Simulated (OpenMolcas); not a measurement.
**CH2NO (SMILES C=N[O]) at USlater/ANO-RCC-MB (DKH2, PCM carbontetrachloride)**

Aim: the energy difference between two shapes of CH2NO at USlater/ANO-RCC-MB (DKH2, PCM carbontetrachloride), from 2 runs. 

The calculation is run with OpenMolcas 26.06.

4 further runs of the same task are left out: 4 set aside as unsound or not needed.

## 1. The structure to begin with

CH2NO: 5 atoms, total charge 0, spin state doublet. SMILES: `C=N[O]`. The coordinates come from a GFN2-xTB relaxation.

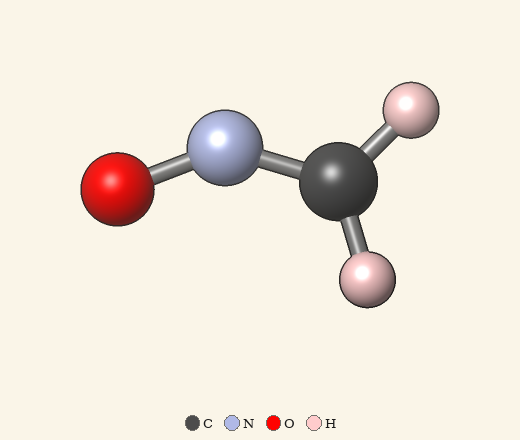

Viewed from a chosen angle; carbon dark grey, nitrogen light blue, oxygen red, hydrogen pink.

## 2. Energy and one-electron properties at USlater/ANO-RCC-MB (DKH2, PCM carbontetrachloride)

Input file mol.input:

```
>>> EXPORT MOLCAS_PRINT=2
&gateway
coord
5
angstrom
C       -0.360350       0.293030      -0.157290
N        0.651970      -0.149800       0.425370
O        1.319840      -1.154690       0.548480
H       -0.973290      -0.307680      -0.826120
H       -0.638170       1.319140       0.009570
basis=ANO-RCC-MB
group=NoSym
rf-input
PCM-Model
Solvent=carbontetrachloride
End of RF-Input
&seward
&scf
uhf
spin=2
ksdft=HFS
prorbitals=0
&localisation
pao
```

On the command line:

```console
$ export MOLCAS_MEM=1860
$ pymolcas mol.input > mol.log
```

The log of the run:

```text
--- Start Module: gateway ---
[...]
--- Stop Module: gateway /rc=_RC_ALL_IS_WELL_ ---
[...]
      Basis functions           17
[...]
--- Start Module: scf ---
[...]
       Convergence after  15 Iterations
[...]
::    Total KS-DFT energy                            -166.2559775393
[...]
      Total spin, S                                     0.5036871403
[...]
      Total electronic charge=   23.000000
      Total            charge=   -0.000000
[...]
      Dipole Moment (debye):
      Origin of the operator (angstrom)=    0.5519   -0.3642    0.2731
                   X= -1.7078E+00               Y=  1.1408E+00               Z= -8.4038E-01           Total=  2.2191E+00
      Quadrupole Moment (debye*angstrom):
[...]
--- Stop Module: scf /rc=_RC_ALL_IS_WELL_ ---
[...]
--- Start Module: localisation ---
[...]
 ****  WARNING  ***  WARNING  ***  WARNING  ****
  The orbitals for which localisation is requested belong to more than one of the subspaces:
  (Froz+Inac|RAS1|RAS2|RAS3|Sec+Del).
[...]
--- Stop Module: localisation /rc=_RC_ALL_IS_WELL_ ---
[...]
```

It took 4.8 s on 1 thread of Intel Xeon 6975P-C (Granite Rapids), shared host; peak memory 0.37 GiB.

Atomic charges (e):

| atom | Mulliken | program's own |
| --- | --- | --- |
| C1 | -0.320 | -0.277 |
| N2 | +0.047 | +0.143 |
| O3 | -0.190 | -0.170 |
| H4 | +0.226 | +0.148 |
| H5 | +0.236 | +0.156 |

## 3. The distorted shape, same level

Input file mol.inp:

```
&GATEWAY
 Coord
 5
 angstrom
 C       -0.433363       0.364913      -0.150427
 N        0.725833       0.020495       0.529496
 O        1.338174      -1.168338       0.440966
 H       -0.796037      -0.084504      -0.830253
 H       -0.688033       1.236273       0.114865
 Basis = ANO-RCC-MB
 Group = NoSym
 RF-Input
 PCM-Model
 Solvent=carbontetrachloride
 End of RF-Input

&SEWARD

&SCF
 UHF
 Spin = 2
 KSDFT = HFS
 PrOrbitals = 0

&LOCALISATION
 PAO
```

On the command line:

```console
$ export MOLCAS_MEM=1860
$ pymolcas mol.inp > mol.log
```

The log of the run:

```text
--- Start Module: gateway ---
[...]
--- Stop Module: gateway /rc=_RC_ALL_IS_WELL_ ---
[...]
      Basis functions           17
[...]
--- Start Module: scf ---
[...]
       Convergence after  16 Iterations
[...]
::    Total KS-DFT energy                            -166.1968578078
[...]
      Total spin, S                                     0.5085258743
[...]
      Total electronic charge=   23.000000
      Total            charge=   -0.000000
[...]
      Dipole Moment (debye):
      Origin of the operator (angstrom)=    0.5651   -0.2922    0.2713
                   X= -1.1789E+00               Y=  9.3891E-01               Z= -6.2470E-01           Total=  1.6314E+00
      Quadrupole Moment (debye*angstrom):
[...]
--- Stop Module: scf /rc=_RC_ALL_IS_WELL_ ---
[...]
--- Start Module: localisation ---
[...]
 ****  WARNING  ***  WARNING  ***  WARNING  ****
  The orbitals for which localisation is requested belong to more than one of the subspaces:
  (Froz+Inac|RAS1|RAS2|RAS3|Sec+Del).
[...]
--- Stop Module: localisation /rc=_RC_ALL_IS_WELL_ ---
[...]
```

Run time: 4.5 s. Hardware: 1 thread of Intel Xeon 6975P-C (Granite Rapids), shared host; peak memory 0.37 GiB.

Atomic charges (e):

| atom | Mulliken | program's own |
| --- | --- | --- |
| C1 | -0.430 | -0.298 |
| N2 | +0.060 | +0.130 |
| O3 | -0.146 | -0.134 |
| H4 | +0.255 | +0.143 |
| H5 | +0.261 | +0.159 |

## 4. What came out

Level: USlater/ANO-RCC-MB (DKH2, PCM carbontetrachloride).

```
                                           quantity          value
                          first shape: total energy  -166.25598 Eh
                         first shape: dipole moment         2.22 D
    first shape: HOMO energy (highest over α and β)       -5.10 eV
     first shape: LUMO energy (lowest over α and β)       -3.32 eV
                                  first shape: ⟨S²⟩          0.757
                      distorted shape: total energy  -166.19686 Eh
                     distorted shape: dipole moment         1.63 D
distorted shape: HOMO energy (highest over α and β)       -6.16 eV
 distorted shape: LUMO energy (lowest over α and β)       -4.60 eV
                              distorted shape: ⟨S²⟩          0.767
             energy change with the atoms displaced       1.609 eV
```

With the atoms displaced the energy rises by 1.61 eV (155 kJ/mol). The first shape isn't relaxed at this level, so the change isn't measured from a minimum. The minimal basis adds a large error of its own.
